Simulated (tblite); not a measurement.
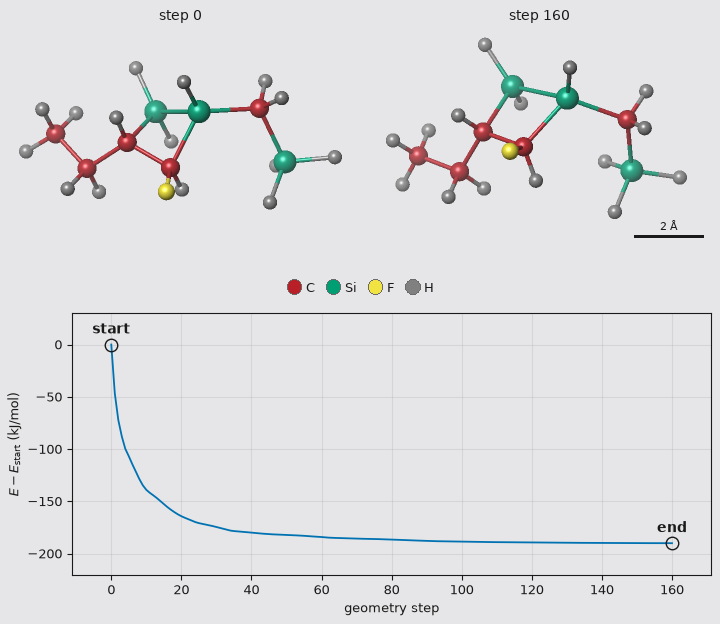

First and last geometry of a relaxation of C₅H₁₅FSi₃, with the history of the run. The picture is a ball-and-stick view, seen at a tilt.

Computed with GFN2-xTB geometry optimisation, gas phase in tblite 0.8.0. 

What do the curves and the structures tell?

Answer. It converged. After 160 geometry steps the energy has fallen by 190.1 kJ/mol. The atom that moves furthest after the best rigid fit is the F atom (1.44 Å). Largest moves by element: F 1.44 Å, H 1.15 Å, C 0.86 Å, Si 0.79 Å. Near-neighbour distances that change, for instance: C–Si 2.328 → 2.712 Å, Si–Si 2.230 → 2.329 Å, C–Si 1.847 → 1.946 Å, C–Si 1.826 → 1.906 Å. Bond angles that change, for instance: C–C–Si 87.8° → 101.5°, Si–Si–C 110.1° → 122.2°, H–Si–H 117.5° → 106.2°. Among other motions, torsion angles change about C–C by about 35°, C–Si by about 30°, C–Si by about 30°.

Time and hardware: the GFN2-xTB geometry optimisation behind this (24 atoms in its input) took 3.6 s on one thread of Arm Neoverse N1, with a peak memory of 0.18 GiB. The host was shared with other jobs, which can slow a run.
